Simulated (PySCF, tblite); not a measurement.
# CH₃Br: protonation, NMR shifts

What do calculations give for the protonation, NMR shifts of CH₃Br (`CBr`)?

Computed with tblite 0.8.0 and PySCF 2.14.0 and routines of our own; the level stands in each step. Atoms count from 0.

### 1 The starting structure

5 atoms, charge 0, multiplicity 1; geometry from: start built from the parent or by distance geometry.

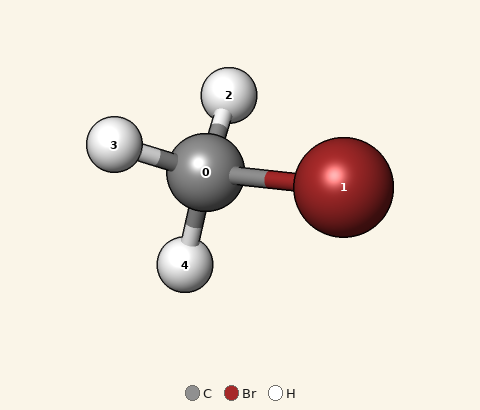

The starting geometry (carbon grey, bromine red, hydrogen white).

### 2 Relaxing the molecule with GFN2-xTB

What the job is given:

```
{"job": {"kind": "relax", "xc": "GFN2-xTB", "basis": "xTB"}, "charge": 0, "multiplicity": 1}
C     -0.136500    -0.010400     0.000000
Br     1.761700     0.044500    -0.001000
H     -0.456600    -0.647800    -0.850100
H     -0.586600     1.020600    -0.161500
H     -0.564700    -0.401200     0.978100
```

On the command line:

```bash
$ OMP_NUM_THREADS=1 python redox_run.py task.json out
```

This one command runs all jobs of the session in turn.

The log of the run:

```text
step      E/eV     max force
  0    -210.65126    2.040
  1    -210.73826    0.711
  2    -210.75666    0.223
  3    -210.75885    0.191
  4    -210.76493    0.127
  5    -210.76536    0.098
  6    -210.76585    0.045
  7    -210.76594    0.037
  8    -210.76599    0.020
  9    -210.76602    0.017
 10    -210.76604    0.008
```

Step by step:

```
step  energy from step 0 (eV)  largest force (eV/Å)
   0                   0.0000                2.0400
   1                  -0.0870                0.7113
   2                  -0.1054                0.2230
   3                  -0.1076                0.1908
   4                  -0.1137                0.1271
   5                  -0.1141                0.0983
   6                  -0.1146                0.0453
   7                  -0.1147                0.0371
   8                  -0.1147                0.0200
   9                  -0.1148                0.0173
  10                  -0.1148                0.0081
```

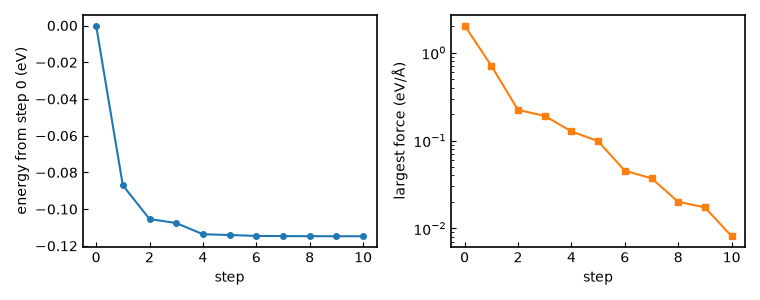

Energy and force, step by step.

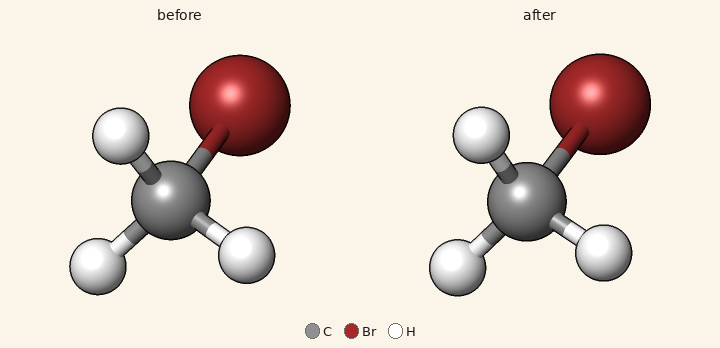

Before and after, at one scale.

Close pairs (by a distance rule), those that changed most:

```
  bond  before (Å)  after (Å)  change (Å)
 C0–H4       1.137      1.085      -0.052
 C0–H3       1.137      1.085      -0.051
C0–Br1       1.899      1.938      +0.039
 C0–H2       1.110      1.085      -0.025
```

The end geometry stands in the next job.

### 3 Vibrational analysis with GFN2-xTB

What the job is given:

```
{"job": {"kind": "ir", "xc": "GFN2-xTB", "basis": "xTB"}, "charge": 0, "multiplicity": 1}
C     -0.182054    -0.005064    -0.010242
Br     1.754434     0.059496     0.024037
H     -0.482761    -0.650917    -0.828491
H     -0.549950     1.004834    -0.159966
H     -0.522424    -0.402644     0.940291
```

The log of the run:

```text
mode    cm-1     km/mol
  1     582.6     51.98
  2     972.2      1.52
  3     972.5      1.47
  4    1318.9     26.94
  5    1440.4      6.51
  6    1440.8      6.54
  7    3040.9      4.02
  8    3056.3      1.17
  9    3057.8      1.16
ZPE 94.999  H(298)-E 105.636  G(298)-E 32.341 kJ/mol  S 245.83 J/(mol K)
```

The strongest bands and the atoms that carry them (share of the mass-weighted mode):

```
cm⁻¹  km/mol                               atoms
 583    52.0                   C0 73 %, Br1 16 %
 972     1.5           H2 44 %, H4 36 %, C0 13 %
 972     1.5  H3 51 %, H4 22 %, H2 14 %, C0 13 %
1319    26.9  H3 29 %, H4 29 %, H2 29 %, C0 12 %
1440     6.5           H2 51 %, H3 27 %, H4 16 %
1441     6.5           H4 47 %, H3 36 %, H2 12 %
3041     4.0           H3 37 %, H4 33 %, H2 28 %
3056     1.2                    H3 49 %, H4 39 %
```

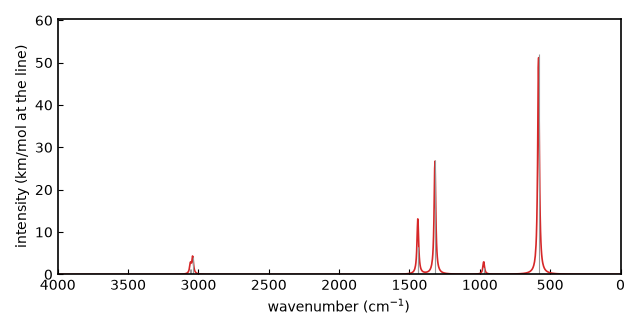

The infrared spectrum from these modes, unscaled. Lines are broadened to a width of 14 cm⁻¹ (Lorentzian).

### 4 Geometry optimisation at PBE0-D3(BJ)/def2-SVP

What the job is given:

```
{"job": {"xc": "PBE0", "basis": "def2-SVP", "d3": "d3bj", "grid": 1, "kind": "geom"}, "charge": 0, "multiplicity": 1}
C     -0.182054    -0.005064    -0.010242
Br     1.754434     0.059496     0.024037
H     -0.482761    -0.650917    -0.828491
H     -0.549950     1.004834    -0.159966
H     -0.522424    -0.402644     0.940291
```

The log of the run:

```text
step   0  E = -2613.37519168  max force = 0.009685
step   1  E = -2613.37542759  max force = 0.001623
step   2  E = -2613.37543314  max force = 0.000127
optimisation converged
```

Wall time 3.1 s (1 thread of Intel Xeon Platinum 8488C, shared host).

Relaxation path:

```
step  energy from step 0 (eV)  largest force component (eV/Å)
   0                   0.0000                          0.4980
   1                  -0.0064                          0.0835
   2                  -0.0066                          0.0065
```

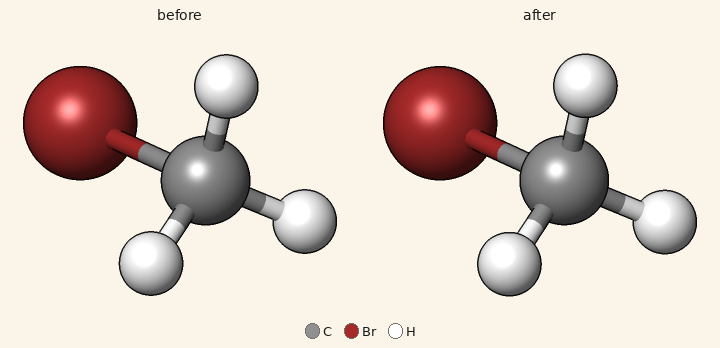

Before and after, at one scale.

Close pairs (by a distance rule), those that changed most:

```
  bond  before (Å)  after (Å)  change (Å)
 C0–H2       1.085      1.096      +0.011
 C0–H4       1.085      1.096      +0.011
 C0–H3       1.085      1.096      +0.011
C0–Br1       1.938      1.930      -0.008
```

The next job starts from the end point, and lists it.

```
                         at the end point                value
  point group (found at 0.08 Å tolerance)                  C3v
rotational constants (GHz, main isotopes)  154.7, 9.649, 9.649
                        dipole moment (D)                 1.82
```

### 5 Harmonic vibrations (CH₃Br): PBE0-D3(BJ)/def2-SVP

What the job is given:

```
{"job": {"xc": "PBE0", "basis": "def2-SVP", "d3": "d3bj", "grid": 2, "kind": "hessian"}, "charge": 0, "multiplicity": 1}
C     -0.174671    -0.004214    -0.009600
Br     1.753856     0.052580     0.019225
H     -0.489841    -0.654242    -0.833609
H     -0.549544     1.014467    -0.160057
H     -0.524225    -0.403690     0.949093
```

The log of the run:

```text
coarse grid: 19928 points
cycle   1  E = -2613.3703658550  dE = -1.105e+00  |g| = 1.288e-01  |ddm| = 2.041e+00
cycle   2  E = -2613.3739832448  dE = -3.617e-03  |g| = 6.481e-02  |ddm| = 3.206e-01
cycle   3  E = -2613.3752430680  dE = -1.260e-03  |g| = 2.978e-02  |ddm| = 1.327e-01
cycle   4  E = -2613.3754224758  dE = -1.794e-04  |g| = 6.452e-03  |ddm| = 3.120e-02
cycle   5  E = -2613.3754323193  dE = -9.843e-06  |g| = 1.929e-03  |ddm| = 6.879e-03
final grid: 40400 points
cycle   6  E = -2613.3754185438  dE =  5.005e-07  |g| = 2.254e-03  |ddm| = 3.251e-03
cycle   7  E = -2613.3754173980  dE =  1.146e-06  |g| = 2.999e-03  |ddm| = 4.453e-03
cycle   8  E = -2613.3754198652  dE = -2.467e-06  |g| = 2.285e-04  |ddm| = 2.697e-03
cycle   9  E = -2613.3754198712  dE = -6.059e-09  |g| = 8.230e-06  |ddm| = 1.906e-04
cycle  10  E = -2613.3754198712  dE = -9.550e-12  |g| = 1.039e-06  |ddm| = 9.428e-06
converged SCF energy = -2613.3754198712

mode    cm-1
  1     638.1
  2     961.0
  3     961.1
  4    1321.0
  5    1448.0
  6    1448.0
  7    3093.5
  8    3226.2
  9    3226.2
ZPE 97.633  H(298)-E 108.201  G(298)-E 35.004 kJ/mol  S 245.50 J/(mol K)
```

It took 18 s on 1 thread of Intel Xeon Platinum 8488C, shared host; peak memory 0.84 GiB.

Zero-point energy 97.63 kJ/mol (xTB gave 95.00).

### 6 Single point (CH₃Br): wB97X-D3(BJ)/def2-TZVP

Geometry: PBE0-D3(BJ)/def2-SVP.

What the job is given:

```
{"job": {"kind": "sp", "xc": "wB97X", "basis": "def2-TZVP", "d3": "d3bj", "grid": 2}, "charge": 0, "multiplicity": 1}
C     -0.174671    -0.004214    -0.009600
Br     1.753856     0.052580     0.019225
H     -0.489841    -0.654242    -0.833609
H     -0.549544     1.014467    -0.160057
H     -0.524225    -0.403690     0.949093
```

The log of the run:

```text
coarse grid: 19928 points
cycle   1  E = -2614.0014420754  dE = -1.073e+00  |g| = 3.123e-01  |ddm| = 1.536e+00
cycle   2  E = -2614.0124119923  dE = -1.097e-02  |g| = 2.067e-01  |ddm| = 3.294e-01
cycle   3  E = -2614.0204788377  dE = -8.067e-03  |g| = 3.190e-02  |ddm| = 1.260e-01
cycle   4  E = -2614.0207199027  dE = -2.411e-04  |g| = 1.169e-02  |ddm| = 2.392e-02
cycle   5  E = -2614.0207570227  dE = -3.712e-05  |g| = 2.606e-03  |ddm| = 1.083e-02
cycle   6  E = -2614.0207598960  dE = -2.873e-06  |g| = 8.554e-04  |ddm| = 3.731e-03
final grid: 40400 points
cycle   7  E = -2614.0207554652  dE = -2.347e-07  |g| = 6.182e-04  |ddm| = 1.374e-03
cycle   8  E = -2614.0207555063  dE = -4.107e-08  |g| = 5.077e-04  |ddm| = 6.390e-04
cycle   9  E = -2614.0207555312  dE = -2.486e-08  |g| = 4.661e-05  |ddm| = 2.528e-04
cycle  10  E = -2614.0207555333  dE = -2.135e-09  |g| = 2.493e-05  |ddm| = 1.321e-04
converged SCF energy = -2614.0207555333
```

It took 1.7 s on 1 thread of Intel Xeon Platinum 8488C, shared host.

### 7 Relaxing the molecule with GFN2-xTB

This step treats CH4Br+, `C[BrH+]`.

What the job is given:

```
{"job": {"kind": "relax", "xc": "GFN2-xTB", "basis": "xTB"}, "charge": 1, "multiplicity": 1}
C     -0.158400    -0.010300    -0.014900
Br     1.743100     0.061200    -0.003800
H     -0.472400    -0.661900    -0.830400
H     -0.552000     1.029100    -0.180700
H     -0.527400    -0.407500     0.960400
H      3.265200     0.201200     0.039100
```

The log of the run:

```text
step      E/eV     max force
  0    -208.92187    2.910
  1    -209.12733    1.855
  2    -209.24736    1.459
  3    -209.32862    1.877
  4    -209.56607    1.905
  5    -209.63832    1.699
  6    -209.70587    1.451
  7    -209.88110    1.638
  8    -209.96130    1.123
  9    -210.01934    1.154
 10    -210.18011    1.451
 11    -210.24533    1.181
 12    -210.42386    0.673
 13    -210.46181    0.383
 14    -210.46338    0.247
 15    -210.46459    0.194
 16    -210.46524    0.077
 17    -210.46578    0.069
 18    -210.46662    0.078
 19    -210.46695    0.054
 20    -210.46707    0.032
 21    -210.46715    0.037
 22    -210.46734    0.054
 23    -210.46763    0.081
 24    -210.46807    0.081
 25    -210.46863    0.085
 26    -210.46943    0.110
 27    -210.47090    0.143
 28    -210.47285    0.207
 29    -210.47476    0.165
 30    -210.47549    0.081
 31    -210.47590    0.053
 32    -210.47621    0.054
 33    -210.47637    0.033
 34    -210.47639    0.020
 35    -210.47641    0.018
 36    -210.47642    0.012
 37    -210.47643    0.008
```

Along the way: (not every step is listed)

```
step  energy from step 0 (eV)  largest force (eV/Å)
   0                   0.0000                2.9097
   1                  -0.2055                1.8547
   2                  -0.3255                1.4594
   3                  -0.4067                1.8766
   4                  -0.6442                1.9053
   5                  -0.7164                1.6995
   6                  -0.7840                1.4510
   7                  -0.9592                1.6382
   8                  -1.0394                1.1228
  10                  -1.2582                1.4513
  12                  -1.5020                0.6729
  14                  -1.5415                0.2470
  16                  -1.5434                0.0772
  18                  -1.5447                0.0776
  20                  -1.5452                0.0320
  22                  -1.5455                0.0542
  24                  -1.5462                0.0805
  26                  -1.5476                0.1105
  28                  -1.5510                0.2070
  30                  -1.5536                0.0812
  32                  -1.5543                0.0543
  33                  -1.5545                0.0327
  34                  -1.5545                0.0195
  35                  -1.5545                0.0180
  36                  -1.5545                0.0122
  37                  -1.5546                0.0083
```

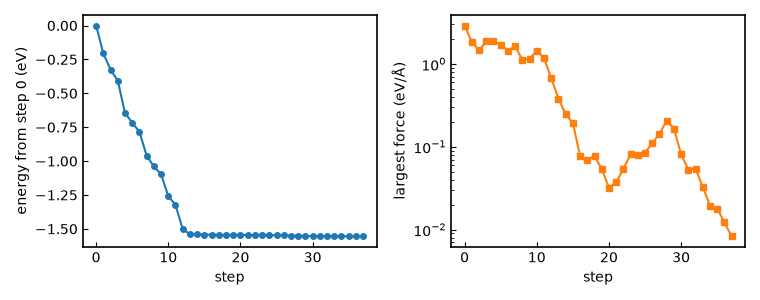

Energy and largest force along the relaxation.

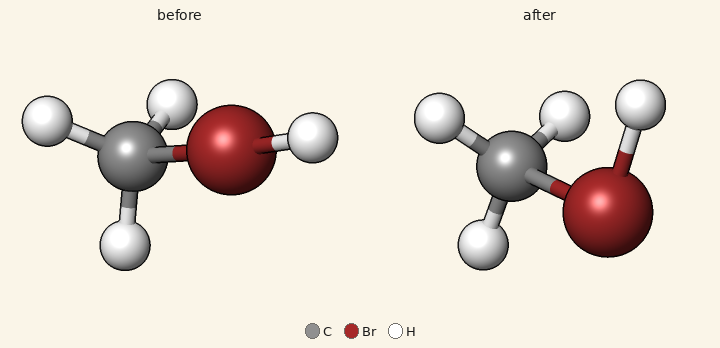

Before and after, at one scale.

Distances of close pairs at the start and the end, largest changes first:

```
  bond  before (Å)  after (Å)  change (Å)
Br1–H5       1.529      1.421      -0.109
C0–Br1       1.903      1.973      +0.071
 C0–H3       1.124      1.088      -0.035
 C0–H4       1.116      1.088      -0.028
 C0–H2       1.090      1.089      -0.001
```

The final coordinates are the input of the step that follows.

### 8 Vibrational analysis with GFN2-xTB

What the job is given:

```
{"job": {"kind": "ir", "xc": "GFN2-xTB", "basis": "xTB"}, "charge": 1, "multiplicity": 1}
C     -0.036884    -0.008521    -0.048735
Br     1.856752    -0.391263    -0.451503
H     -0.628039    -0.643011    -0.707994
H     -0.215897     1.043477    -0.262521
H     -0.212919    -0.264644     0.994097
H      2.534988     0.475777     0.446472
```

The log of the run:

```text
mode    cm-1     km/mol
  1     172.3    108.85
  2     517.8      0.51
  3     596.1     54.01
  4     951.0      4.35
  5     958.1     30.58
  6    1289.1      1.32
  7    1347.1     25.44
  8    1368.9     35.75
  9    2188.6    116.29
 10    3005.0     10.90
 11    3024.3     31.26
 12    3035.0     20.83
ZPE 110.375  H(298)-E 123.169  G(298)-E 42.610 kJ/mol  S 270.20 J/(mol K)
```

Which atoms move in the most intense modes:

```
cm⁻¹  km/mol                               atoms
 172   108.8  H5 62 %, H2 13 %, H4 12 %, H3 12 %
 596    54.0                             H5 87 %
 958    30.6  H2 48 %, H3 17 %, H4 16 %, C0 14 %
1347    25.4                    H4 43 %, H3 43 %
1369    35.8           H2 53 %, H3 21 %, H4 21 %
2189   116.3                             H5 99 %
3024    31.3           H2 67 %, H3 14 %, H4 10 %
3035    20.8                    H4 49 %, H3 41 %
```

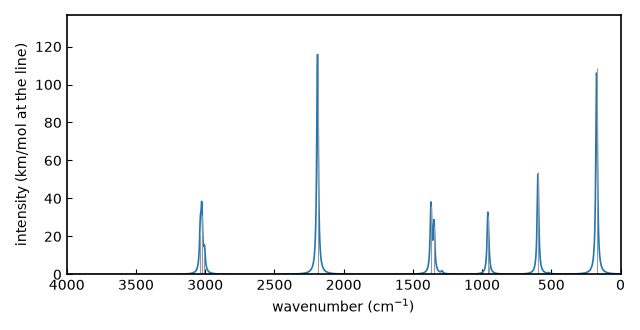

The infrared spectrum from these modes, unscaled. Lines are broadened to a width of 14 cm⁻¹ (Lorentzian).

### 9 Optimising the geometry at PBE0-D3(BJ)/def2-SVP

This step treats CH4Br+, `C[BrH+]`.

Settings changed since step 8:

```diff
@@ -1,2 +1,2 @@
-{"job": {"kind": "ir", "xc": "GFN2-xTB", "basis": "xTB"}, "charge": 1, "multiplicity": 1}
+{"job": {"xc": "PBE0", "basis": "def2-SVP", "d3": "d3bj", "grid": 1, "kind": "geom"}, "charge": 1, "multiplicity": 1}
 C     -0.036884    -0.008521    -0.048735
```

The log of the run:

```text
step   0  E = -2613.63266620  max force = 0.012447
step   1  E = -2613.63385650  max force = 0.007901
step   2  E = -2613.63428368  max force = 0.001893
step   3  E = -2613.63431450  max force = 0.000552
step   4  E = -2613.63431594  max force = 0.000207
optimisation converged
```

It took 5.5 s on 1 thread of Intel Xeon Platinum 8488C, shared host.

The steps of the relaxation:

```
step  energy from step 0 (eV)  largest force component (eV/Å)
   0                   0.0000                          0.6401
   1                  -0.0324                          0.4063
   2                  -0.0440                          0.0973
   3                  -0.0449                          0.0284
   4                  -0.0449                          0.0106
```

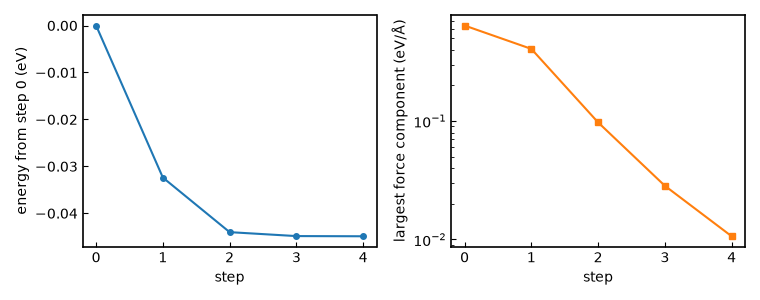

Energy and force, step by step.

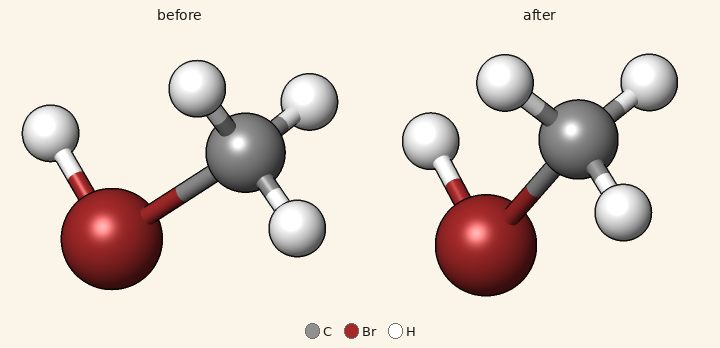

Before and after, at one scale.

Distances of close pairs at the start and the end, largest changes first:

```
  bond  before (Å)  after (Å)  change (Å)
Br1–H5       1.421      1.443      +0.022
 C0–H2       1.089      1.098      +0.008
 C0–H4       1.088      1.096      +0.007
 C0–H3       1.088      1.096      +0.007
C0–Br1       1.973      1.979      +0.005
```

The next job starts from the end point, and lists it.

```
                         at the end point                 value
  point group (found at 0.08 Å tolerance)                    Cs
rotational constants (GHz, main isotopes)  93.412, 9.268, 8.944
```

### 10 Harmonic vibrations (CH₄Br+): PBE0-D3(BJ)/def2-SVP

What the job is given:

```
{"job": {"xc": "PBE0", "basis": "def2-SVP", "d3": "d3bj", "grid": 2, "kind": "hessian"}, "charge": 1, "multiplicity": 1}
C     -0.030231     0.140306    -0.106876
Br     1.736315    -0.727468    -0.311950
H     -0.642306    -0.387887    -0.849097
H      0.114704     1.197783    -0.353747
H     -0.351495    -0.052888     0.922507
H      2.447916     0.041659     0.679678
```

The log of the run:

```text
coarse grid: 22400 points
cycle   1  E = -2613.6139381494  dE = -7.205e-01  |g| = 2.736e-01  |ddm| = 2.223e+00
cycle   2  E = -2613.6255591027  dE = -1.162e-02  |g| = 2.266e-01  |ddm| = 6.197e-01
cycle   3  E = -2613.6341942462  dE = -8.635e-03  |g| = 2.564e-02  |ddm| = 2.338e-01
cycle   4  E = -2613.6342784749  dE = -8.423e-05  |g| = 1.179e-02  |ddm| = 2.738e-02
cycle   5  E = -2613.6343134710  dE = -3.500e-05  |g| = 2.829e-03  |ddm| = 1.235e-02
cycle   6  E = -2613.6343158777  dE = -2.407e-06  |g| = 4.870e-04  |ddm| = 3.364e-03
final grid: 45776 points
cycle   7  E = -2613.6342956421  dE =  2.960e-09  |g| = 4.872e-04  |ddm| = 9.038e-04
cycle   8  E = -2613.6342956189  dE =  2.318e-08  |g| = 5.588e-04  |ddm| = 9.728e-04
cycle   9  E = -2613.6342957098  dE = -9.086e-08  |g| = 5.885e-05  |ddm| = 5.337e-04
cycle  10  E = -2613.6342957106  dE = -7.717e-10  |g| = 4.071e-06  |ddm| = 5.357e-05
cycle  11  E = -2613.6342957106  dE = -1.774e-11  |g| = 6.023e-07  |ddm| = 5.256e-06
converged SCF energy = -2613.6342957106

mode    cm-1
  1     193.9
  2     512.1
  3     705.6
  4     972.7
  5    1043.4
  6    1319.3
  7    1419.1
  8    1420.7
  9    2551.0
 10    3096.1
 11    3253.8
 12    3273.4
ZPE 118.197  H(298)-E 130.718  G(298)-E 50.623 kJ/mol  S 268.64 J/(mol K)
```

Wall time 26 s (1 thread of Intel Xeon Platinum 8488C, shared host); peak memory 0.8 GiB.

Zero-point energy 118.20 kJ/mol (xTB gave 110.38).

### 11 Single point (CH₄Br+): wB97X-D3(BJ)/def2-TZVP

Geometry: PBE0-D3(BJ)/def2-SVP.

What the job is given:

```
{"job": {"kind": "sp", "xc": "wB97X", "basis": "def2-TZVP", "d3": "d3bj", "grid": 2}, "charge": 1, "multiplicity": 1}
C     -0.030231     0.140306    -0.106876
Br     1.736315    -0.727468    -0.311950
H     -0.642306    -0.387887    -0.849097
H      0.114704     1.197783    -0.353747
H     -0.351495    -0.052888     0.922507
H      2.447916     0.041659     0.679678
```

The log of the run:

```text
coarse grid: 22400 points
cycle   1  E = -2614.2333970406  dE = -6.566e-01  |g| = 4.692e-01  |ddm| = 1.667e+00
cycle   2  E = -2614.2701745647  dE = -3.678e-02  |g| = 3.224e-01  |ddm| = 5.116e-01
cycle   3  E = -2614.2819151544  dE = -1.174e-02  |g| = 2.390e-02  |ddm| = 1.658e-01
cycle   4  E = -2614.2820910883  dE = -1.759e-04  |g| = 8.248e-03  |ddm| = 3.949e-02
cycle   5  E = -2614.2821121891  dE = -2.110e-05  |g| = 2.466e-03  |ddm| = 1.000e-02
cycle   6  E = -2614.2821141978  dE = -2.009e-06  |g| = 9.889e-04  |ddm| = 2.695e-03
final grid: 45776 points
cycle   7  E = -2614.2821074777  dE = -1.884e-07  |g| = 7.117e-04  |ddm| = 1.098e-03
cycle   8  E = -2614.2821075248  dE = -4.716e-08  |g| = 6.079e-04  |ddm| = 7.363e-04
cycle   9  E = -2614.2821075946  dE = -6.979e-08  |g| = 3.597e-05  |ddm| = 3.252e-04
cycle  10  E = -2614.2821075957  dE = -1.051e-09  |g| = 1.904e-05  |ddm| = 7.554e-05
converged SCF energy = -2614.2821075957
```

Run time: 2.2 s. Hardware: 1 thread of Intel Xeon Platinum 8488C, shared host.

### 12 Single point (CH₃Br): wB97X-D3(BJ)/def2-TZVP in diethylether

Geometry: PBE0-D3(BJ)/def2-SVP.

What the job is given:

```
{"job": {"kind": "sp", "xc": "wB97X", "basis": "def2-TZVP", "d3": "d3bj", "grid": 2, "solvent": "diethylether"}, "charge": 0, "multiplicity": 1}
C     -0.174671    -0.004214    -0.009600
Br     1.753856     0.052580     0.019225
H     -0.489841    -0.654242    -0.833609
H     -0.549544     1.014467    -0.160057
H     -0.524225    -0.403690     0.949093
```

The log of the run:

```text
final grid: 40400 points
cycle   1  E = -2614.0236133424  dE = -2.814e-04  |g| = 8.474e-03  |ddm| = 4.455e-02
cycle   2  E = -2614.0236413079  dE = -2.797e-05  |g| = 5.524e-03  |ddm| = 1.977e-02
cycle   3  E = -2614.0236485273  dE = -7.219e-06  |g| = 1.635e-03  |ddm| = 5.419e-03
cycle   4  E = -2614.0236499702  dE = -1.443e-06  |g| = 3.338e-04  |ddm| = 4.769e-03
cycle   5  E = -2614.0236500554  dE = -8.518e-08  |g| = 4.596e-05  |ddm| = 1.409e-03
cycle   6  E = -2614.0236500572  dE = -1.753e-09  |g| = 1.105e-05  |ddm| = 1.214e-04
converged SCF energy = -2614.0236500572
```

Wall time 1.5 s (1 thread of Intel Xeon Platinum 8488C, shared host).

(Continued in part 2 of 2.)
